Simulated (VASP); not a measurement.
# CuPt under strain

Aim: follow the pressure of CuPt through compression, expansion and shear. All runs use LDA. Left out of this account: 1 further run (fields: a reference on another mesh). The start is a computed cell from the Materials Project.

Calculated with VASP 6.6.1; LDA; plane waves and PAW (Cu, Pt).

## Step 1: Set-up

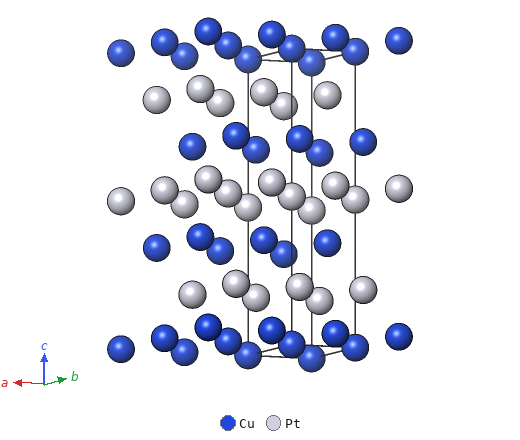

Start, viewed from a free direction; copper blue, platinum light grey. 3×2×1 cells are drawn. This picture shows the conventional cell, with its axes. Some periodic images of atoms are drawn too.

Coordinates:

```xyz
2
Lattice="1.3623 2.3596 0.0000 -1.3623 2.3596 0.0000 0.0000 -1.5730 4.2445" Properties=species:S:1:pos:R:3 pbc="T T T"
Cu    0.0000    0.0000    0.0000
Pt    0.0000    1.5730    2.1222
```

## Step 2: Bands, cell as listed

The mesh alone shows little of the dispersion and can miss band extrema, so KPOINTS_OPT adds a path through the symmetry points after the self-consistent cycle. LDA, the lowest rung, knows the local density alone.

File INCAR:

```
SYSTEM = CuPt
PREC = Accurate
ENCUT = 400
EDIFF = 1E-06
NELM = 100
ISMEAR = -1
SIGMA = 0.05
LREAL = .FALSE.
ALGO = Normal
GGA = CA
NBANDS = 22
LASPH = .TRUE.
LORBIT = 11
LWAVE = .FALSE.
LCHARG = .FALSE.
KPAR = 2
```

File POSCAR:

```
CuPt
1.0
    1.3622969706      2.3595675680      0.0000000000
   -1.3622969706      2.3595675680      0.0000000000
    0.0000000000     -1.5730450453      4.2444549900
Cu Pt
1 1
Direct
    0.0000000000      0.0000000000      0.0000000000
    0.5000000000      0.5000000000      0.5000000000
```

File KPOINTS:

```
Automatic mesh
0
Gamma
16 16 16
0 0 0
```

File KPOINTS_OPT:

```
Line mode
16
Line-mode
Reciprocal
  0.00000000   0.00000000   0.00000000 GAMMA
  0.00000000   0.50000000   0.00000000 L

  0.00000000   0.50000000   0.00000000 L
 -0.37911770   0.31044115   0.18955885 B1

 -0.31044115   0.31044115   0.50000000 B
  0.00000000   0.00000000   0.50000000 Z

  0.00000000   0.00000000   0.50000000 Z
  0.00000000   0.00000000   0.00000000 GAMMA

  0.00000000   0.00000000   0.00000000 GAMMA
 -0.34477942   0.34477942   0.00000000 X

 -0.34477942   0.31044115   0.34477942 Q
 -0.50000000   0.00000000   0.50000000 F

 -0.50000000   0.00000000   0.50000000 F
 -0.46566173   0.00000000   0.65522058 P1

 -0.46566173   0.00000000   0.65522058 P1
  0.00000000   0.00000000   0.50000000 Z

  0.00000000   0.50000000   0.00000000 L
  0.00000000   0.46566173   0.34477942 P
```

Potentials, in the order of the species: Cu and Pt (LDA family, release 64).

Run with:

```
$ mpirun -np 2 vasp_std
```

Output:

```text
[banner, memory and clock lines left out]
running    2 mpi-ranks, on    1 nodes
 distrk:  each k-point on    1 cores,    2 groups
 distr:  one band on    1 cores,    1 groups

 POSCAR found type information on POSCAR CuPt
 POSCAR found :  2 types and       2 ions
 LDA part: xc-table for (Slater(with rela. corr.)+CA(PZ))
 , standard interpolation
 POSCAR, INCAR and KPOINTS ok, starting setup
 FFT: planning ... GRIDC
 FFT: planning ... GRID_SOFT
 FFT: planning ... GRID
 WAVECAR not read
 entering main loop
       N       E                     dE             d eps       ncg     rms          rms(c)
DAV:   1     0.979983097153E+02    0.97998E+02   -0.83377E+03 21630   0.111E+03
DAV:   2    -0.896680841365E+01   -0.10697E+03   -0.98237E+02 19562   0.232E+02
DAV:   3    -0.137437715242E+02   -0.47770E+01   -0.46507E+01 21876   0.512E+01
DAV:   4    -0.138219597517E+02   -0.78188E-01   -0.78132E-01 22062   0.551E+00
DAV:   5    -0.138246501902E+02   -0.26904E-02   -0.26903E-02 26504   0.109E+00    0.150E+01
DAV:   6    -0.137830015370E+02    0.41649E-01   -0.11210E+01 21582   0.980E+01    0.816E+00
DAV:   7    -0.125492408993E+02    0.12338E+01   -0.38242E+00 24894   0.750E+01    0.543E+00
DAV:   8    -0.124968112082E+02    0.52430E-01   -0.18087E-01 27872   0.690E+00    0.232E+00
DAV:   9    -0.124865261221E+02    0.10285E-01   -0.10739E-02 29948   0.255E+00    0.434E-01
DAV:  10    -0.124862162025E+02    0.30992E-03   -0.18274E-03 29182   0.126E+00    0.148E-01
DAV:  11    -0.124861034298E+02    0.11277E-03   -0.26400E-04 28618   0.485E-01    0.822E-03
DAV:  12    -0.124861036225E+02   -0.19269E-06   -0.11010E-05 29258   0.547E-02    0.378E-03
DAV:  13    -0.124861033973E+02    0.22521E-06   -0.12978E-06 14354   0.376E-02
   1 F= -.12486103E+02 E0= -.12481437E+02  d E =-.933232E-02
 Start KPOINTS_OPT (optional k-point list driver)
k-point batch [1-144\144]
       N       E                     dE             ncg
DAV:   1     0.404109005496E+05   -0.54239E+05     7386
DAV:   2     0.253702607034E+05   -0.15041E+05     6792
DAV:   3     0.246318327317E+05   -0.73843E+03     7548
DAV:   4     0.246191409759E+05   -0.12692E+02     7732
DAV:   5     0.246186992543E+05   -0.44172E+00     8956
DAV:   6     0.246186902097E+05   -0.90446E-02     8280
DAV:   7     0.246186900607E+05   -0.14903E-03     7840
DAV:   8     0.246186900591E+05   -0.16409E-05     5424
DAV:   9     0.246186900587E+05   -0.39572E-06     5064
```

Elapsed: 2 min, on 2 MPI ranks of Intel Xeon Platinum 8488C (Sapphire Rapids), shared host; peak memory 0.68 GiB; 4 min of CPU time.

Lines that name or quote the potential files are left out of all logs, and their timing lines are given in words.

From OUTCAR (step 2):

```text
ion  position               nearest neighbor table
   1  0.000  0.000  0.000-   2 2.64   2 2.64   2 2.64   2 2.64   2 2.64   2 2.64
   2  0.500  0.500  0.500-   1 2.64   1 2.64   1 2.64   1 2.64   1 2.64   1 2.64

  LATTYP: Found a trigonal (rhomboedric) cell.
 ALAT       =     4.5265736354
 COS(alpha) =     0.8188516435

 Subroutine GETGRP returns: Found 12 space group operations
 (whereof 12 operations were pure point group operations)

The static configuration has the point symmetry D_3d.

 Found    417 irreducible k-points:

   k-points           NKPTS =    417   k-points in BZ     NKDIM =    417   number of bands    NBANDS=     22

   dimension x,y,z NGX =    18 NGY =   18 NGZ =   30
   dimension x,y,z NGXF=    36 NGYF=   36 NGZF=   60

   ENCUT  =  400.0 eV  29.40 Ry    5.42 a.u.   4.44  4.44  7.38*2*pi/ulx,y,z

   NELECT =      21.0000    total number of electrons

 k-points in reciprocal lattice and weights: Automatic mesh
   0.00000000  0.00000000  0.00000000       0.000
   0.06250000 -0.00000000 -0.00000000       0.001
   0.12500000 -0.00000000 -0.00000000       0.001
   0.18750000 -0.00000000 -0.00000000       0.001
   0.25000000 -0.00000000 -0.00000000       0.001
   0.31250000 -0.00000000 -0.00000000       0.001
   0.37500000 -0.00000000 -0.00000000       0.001
   0.43750000  0.00000000 -0.00000000       0.001
   0.50000000 -0.00000000 -0.00000000       0.001
[...]
0.12500000  0.06250000  0.43750000       0.001
   0.00000000  0.00000000  0.50000000       0.000

 average (electrostatic) potential at core
       1 -62.4107       2 -64.9046

 E-fermi :   9.0348

 k-point     1 :       0.0000    0.0000    0.0000
  band No.  band energies     occupation
    ...
      8       7.3219      2.00000
      9       7.3219      2.00000
     10       8.7566      1.99236
     11       8.7566      1.99236
     12       9.0384      0.96371
     13      14.9946      0.00000
     14      24.4816      0.00000
     15      27.5516      0.00000
     16      27.5516      0.00000
     17      27.6667      0.00000
    ...

 k-point     2 :       0.0625   -0.0000   -0.0000
  band No.  band energies     occupation
    ...
      7       6.4936      2.00000
      8       7.2760      2.00000
      9       7.3376      2.00000
     10       7.9295      2.00000
     11       8.7153      1.99665
     12       9.9799      0.00000
     13      15.0301      0.00000
     14      24.6781      0.00000
     15      26.6490      0.00000
     16      27.3629      0.00000
    ...

 k-point     3 :       0.1250   -0.0000   -0.0000
  band No.  band energies     occupation
    ...
      7       6.5599      2.00000
      8       7.0635      2.00000
      9       7.2731      2.00000
     10       7.3928      2.00000
     11       8.5971      1.99968
     12      11.0748      0.00000
     13      15.1728      0.00000
     14      24.2535      0.00000
     15      25.6462      0.00000
     16      26.8747      0.00000
    ...

  Total       -1.5728066     -1.5728066     -1.4985564      0.0000000     -0.0000000      0.0000000
  in kB      -92.3484834    -92.3484834    -87.9888279      0.0000000     -0.0000000      0.0000000
  external PRESSURE =     -90.8952649 kB  Pullay stress =       0.0000000 kB

  energy-cutoff  :      400.00
  volume of cell :       27.29
      direct lattice vectors                 reciprocal lattice vectors
     1.362296971  2.359567568  0.000000000     0.367027169  0.211903235  0.078533836
    -1.362296971  2.359567568  0.000000000    -0.367027169  0.211903235  0.078533836
     0.000000000 -1.573045045  4.244454990     0.000000000  0.000000000  0.235601509

 POSITION                                       TOTAL-FORCE (eV/Angst)
 -----------------------------------------------------------------------------------
      0.00000      0.00000      0.00000         0.000000     -0.000000      0.000000
      0.00000      1.57305      2.12223         0.000000      0.000000      0.000000
 -----------------------------------------------------------------------------------
    total drift:                                0.000000     -0.000000     -0.000000

  FREE ENERGIE OF THE ION-ELECTRON SYSTEM (eV)
  ---------------------------------------------------
  free  energy   TOTEN  =       -12.4861033973 eV

  energy  without entropy=      -12.4767710770  energy(sigma->0) =      -12.48143724

 total charge
# of ion       s       p       d       tot
------------------------------------------
    1        0.405   0.357   9.208   9.970
    2        0.682   0.614   8.082   9.377
--------------------------------------------------
tot          1.087   0.970  17.290  19.347

[... 3 further parts left out ...]
```

This run has no spin polarisation. Its electron count is odd, so without a moment it is a metal by construction. Spin-orbit coupling is off here; with elements this heavy it splits and shifts levels by tenths of an eV or more. The cell is typed on its shortest vectors, so the axes of tensors and the coordinates of k-points follow the printed cell and not the standard setting. At this level the cell is under a tension of 9.1 GPa, so at these settings it is away from equilibrium.

This step gave:

```yaml
scf_cycles: 13
electrons: 21
bands: 22
irreducible_k_points: 417
symmetry_operations: 12
free_energy_toten: -12.49 eV
energy_at_zero_smearing: -12.48 eV
fermi_energy: 9.035 eV
pressure: -9.090 GPa
metallic: yes
```

Electronic bands along the path, in eV, zero at the Fermi level; # counts the bands kept:

| point | #7 | #8 | #9 | #10 | #11 | #12 | #13 | #14 |
| --- | --- | --- | --- | --- | --- | --- | --- | --- |
| Γ | -2.56 | -1.71 | -1.71 | -0.28 | -0.28 | 0.00 | 5.96 | 15.45 |
| L | -2.11 | -1.83 | -1.39 | 0.56 | 0.99 | 3.47 | 6.49 | 8.82 |
| B1 | -1.85 | -1.74 | -1.18 | -0.50 | 3.81 | 4.35 | 5.92 | 5.92 |
| jump to B | -1.85 | -1.74 | -1.18 | -0.50 | 3.81 | 4.35 | 5.92 | 5.92 |
| Z | -2.39 | -2.39 | -1.90 | -1.90 | -0.96 | -0.96 | 12.57 | 15.85 |
| Γ | -2.56 | -1.71 | -1.71 | -0.28 | -0.28 | 0.00 | 5.96 | 15.45 |
| X | -1.89 | -1.65 | -1.23 | -0.58 | 3.91 | 4.13 | 5.64 | 7.55 |
| jump to Q | -1.89 | -1.65 | -1.23 | -0.58 | 3.91 | 4.13 | 5.64 | 7.55 |
| F | -1.06 | -0.57 | -0.41 | -0.12 | 0.59 | 1.92 | 5.23 | 8.55 |
| P1 | -1.41 | -1.00 | -0.67 | 0.50 | 0.82 | 1.51 | 5.11 | 9.87 |
| Z | -2.39 | -2.39 | -1.90 | -1.90 | -0.96 | -0.96 | 12.57 | 15.85 |
| jump to L | -2.11 | -1.83 | -1.39 | 0.56 | 0.99 | 3.47 | 6.49 | 8.82 |
| P | -1.41 | -1.00 | -0.67 | 0.50 | 0.82 | 1.51 | 5.11 | 9.87 |

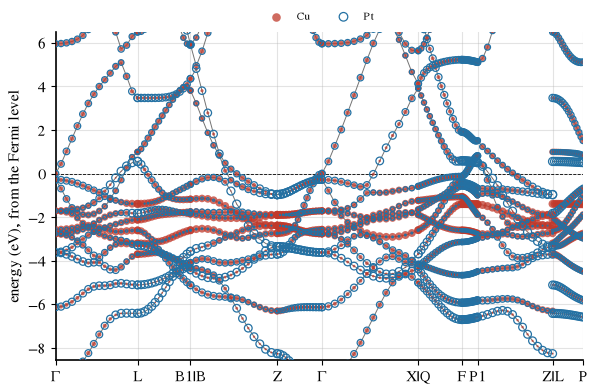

Electronic bands along the path; dots are coloured as in the legend, and their area grows with the weight.

There is no gap at this level.

## Step 3: Bands, volume times 1.04

The cell is expanded evenly, with fractional positions held.

INCAR is that of step 2.

File POSCAR:

```
CuPt
1.0
    1.3802239866      2.3906180705      0.0000000000
   -1.3802239866      2.3906180705      0.0000000000
    0.0000000000     -1.5937453803      4.3003094872
Cu Pt
1 1
Direct
    0.0000000000      0.0000000000      0.0000000000
    0.5000000000      0.5000000000      0.5000000000
```

KPOINTS is that of step 2.

KPOINTS_OPT is that of step 2.

Run with:

```
$ mpirun -np 2 vasp_std
```

Output:

```text
[... set-up lines as in an earlier step ...]
 entering main loop
       N       E                     dE             d eps       ncg     rms          rms(c)
DAV:   1     0.981810396739E+02    0.98181E+02   -0.83467E+03 21530   0.109E+03
DAV:   2    -0.873137559288E+01   -0.10691E+03   -0.97863E+02 19788   0.230E+02
DAV:   3    -0.136487434785E+02   -0.49174E+01   -0.47608E+01 21810   0.513E+01
DAV:   4    -0.137309184073E+02   -0.82175E-01   -0.82115E-01 21926   0.562E+00
DAV:   5    -0.137338370216E+02   -0.29186E-02   -0.29185E-02 26734   0.114E+00    0.140E+01
DAV:   6    -0.138042454352E+02   -0.70408E-01   -0.12148E+01 21570   0.999E+01    0.824E+00
DAV:   7    -0.124456326174E+02    0.13586E+01   -0.38121E+00 24880   0.729E+01    0.475E+00
DAV:   8    -0.124122521090E+02    0.33381E-01   -0.16259E-01 27206   0.458E+00    0.220E+00
DAV:   9    -0.124020027475E+02    0.10249E-01   -0.86401E-03 30132   0.254E+00    0.409E-01
DAV:  10    -0.124017465878E+02    0.25616E-03   -0.15897E-03 29678   0.109E+00    0.119E-01
DAV:  11    -0.124016553340E+02    0.91254E-04   -0.20928E-04 28384   0.422E-01    0.695E-03
DAV:  12    -0.124016554441E+02   -0.11019E-06   -0.90155E-06 28702   0.360E-02
   1 F= -.12401655E+02 E0= -.12396947E+02  d E =-.941615E-02
 Start KPOINTS_OPT (optional k-point list driver)
k-point batch [1-144\144]
       N       E                     dE             ncg
DAV:   1     0.390546864342E+05   -0.54368E+05     7372
DAV:   2     0.241823571948E+05   -0.14872E+05     6810
DAV:   3     0.234440850836E+05   -0.73827E+03     7620
DAV:   4     0.234315356294E+05   -0.12549E+02     7646
DAV:   5     0.234310775991E+05   -0.45803E+00     9080
DAV:   6     0.234310676462E+05   -0.99529E-02     8160
DAV:   7     0.234310674434E+05   -0.20284E-03     7894
DAV:   8     0.234310674417E+05   -0.16846E-05     5342
DAV:   9     0.234310674412E+05   -0.50076E-06     5112
```

Wall time 1.8 min (2 MPI ranks); peak memory 0.69 GiB; 3.6 min of CPU time.

OUTCAR, selected parts (step 3):

```text
  LATTYP: Found a trigonal (rhomboedric) cell.
 ALAT       =     4.5861406458
 COS(alpha) =     0.8188516435

The static configuration has the point symmetry D_3d.

 Found    417 irreducible k-points:

   ENCUT  =  400.0 eV  29.40 Ry    5.42 a.u.   4.50  4.50  7.48*2*pi/ulx,y,z

   NELECT =      21.0000    total number of electrons

 E-fermi :   8.4156

 k-point     1 :       0.0000    0.0000    0.0000
  band No.  band energies     occupation
    ...
      7       5.9949      2.00000
      8       6.7929      2.00000
      9       6.7929      2.00000
     10       8.1399      1.99198
     11       8.1399      1.99198
     12       8.5391      0.15609
     13      14.1062      0.00000
     14      23.8854      0.00000
     15      26.5714      0.00000
     16      26.5714      0.00000
    ...

 k-point     2 :       0.0625   -0.0000    0.0000
  band No.  band energies     occupation
    ...
      7       6.0174      2.00000
      8       6.7510      2.00000
      9       6.8079      2.00000
     10       7.3989      2.00000
     11       8.1014      1.99628
     12       9.3885      0.00000
     13      14.1441      0.00000
     14      24.0535      0.00000
     15      25.6872      0.00000
     16      26.3734      0.00000
    ...

  Total       -2.9447389     -2.9447389     -2.8016014      0.0000000     -0.0000000      0.0000000
  in kB     -166.2523885   -166.2523885   -158.1712129      0.0000000     -0.0000000      0.0000000
  external PRESSURE =    -163.5586633 kB  Pullay stress =       0.0000000 kB

  energy-cutoff  :      400.00
  volume of cell :       28.38
      direct lattice vectors                 reciprocal lattice vectors
     1.380223987  2.390618070  0.000000000     0.362260042  0.209150933  0.077513801
    -1.380223987  2.390618070  0.000000000    -0.362260042  0.209150933  0.077513801
     0.000000000 -1.593745380  4.300309487     0.000000000  0.000000000  0.232541403

 POSITION                                       TOTAL-FORCE (eV/Angst)
 -----------------------------------------------------------------------------------
      0.00000      0.00000      0.00000         0.000000      0.000000      0.000000
      0.00000      1.59375      2.15015        -0.000000     -0.000000      0.000000
 -----------------------------------------------------------------------------------
    total drift:                                0.000000     -0.000000     -0.000000

  FREE ENERGIE OF THE ION-ELECTRON SYSTEM (eV)
  ---------------------------------------------------
  free  energy   TOTEN  =       -12.4016554441 eV

  energy  without entropy=      -12.3922392934  energy(sigma->0) =      -12.39694737

 total charge
# of ion       s       p       d       tot
------------------------------------------
    1        0.392   0.329   9.204   9.925
    2        0.662   0.567   8.055   9.284
--------------------------------------------------
tot          1.054   0.896  17.258  19.208

[... 3 parts as in an earlier step ...]

[... 7 further parts left out ...]
```

This step gave:

| Quantity | Value |
| --- | --- |
| SCF cycles | 12 |
| free energy (TOTEN) | -12.40 eV |
| energy at zero smearing | -12.40 eV |
| Fermi energy | 8.416 eV |
| pressure | -16.36 GPa |

The electronic bands at the labelled points (eV, zero at the Fermi level; # counts the bands kept):

```csv
point,#7,#8,#9,#10,#11,#12,#13,#14
Γ,-2.42,-1.62,-1.62,-0.28,-0.28,0.12,5.69,15.47
L,-2.00,-1.72,-1.32,0.50,0.98,3.34,6.36,8.52
B1,-1.75,-1.65,-1.12,-0.48,3.78,4.24,5.69,5.72
jump to B,-1.75,-1.65,-1.12,-0.48,3.78,4.24,5.69,5.72
Z,-2.26,-2.26,-1.79,-1.79,-0.92,-0.92,12.37,15.39
Γ,-2.42,-1.62,-1.62,-0.28,-0.28,0.12,5.69,15.47
X,-1.79,-1.56,-1.17,-0.56,3.87,4.01,5.42,7.33
jump to Q,-1.79,-1.56,-1.17,-0.56,3.87,4.01,5.42,7.33
F,-1.01,-0.42,-0.40,-0.13,0.53,1.97,4.97,8.19
P1,-1.34,-0.93,-0.64,0.46,0.85,1.52,4.87,9.52
Z,-2.26,-2.26,-1.79,-1.79,-0.92,-0.92,12.37,15.39
jump to L,-2.00,-1.72,-1.32,0.50,0.98,3.34,6.36,8.52
P,-1.34,-0.93,-0.64,0.46,0.85,1.52,4.87,9.52
```

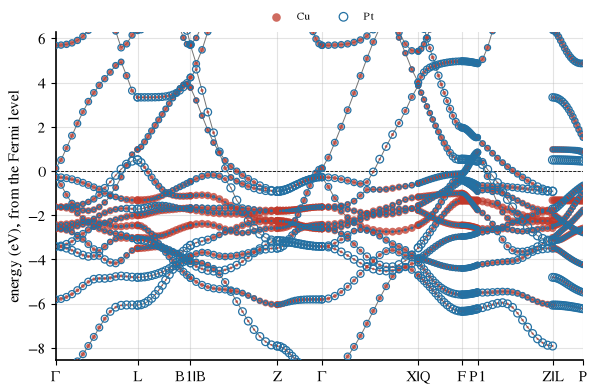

Electronic bands along the path; dots are coloured as in the legend, and their area grows with the weight.

 The pressure is -16.36 GPa.

Between step 2 and this run (cell volume +4.0 %) the value for the pressure moves from -9.09 GPa to -16.4 GPa.

(Continued in part 2 of 3.)

[Lines on the potential files, build, host, timing and source positions are cut from VASP's logs without a mark.]

[Logs are printed without paths, hosts, clocks, repeated set-up lines and the standing remarks that a program may print on its own settings, such as how far it seeks lower states.]

[Hosts, paths, dates, database ids (printed as entryN), source tags and the programs' standing remarks are cut or masked in the printed files.]

[A measured line is paired with the nearest computed mode of its activity, which favours agreement.]

[In band tables of VASP the shares of atoms and orbitals are scaled to a sum of 1 inside the atoms' spheres.]
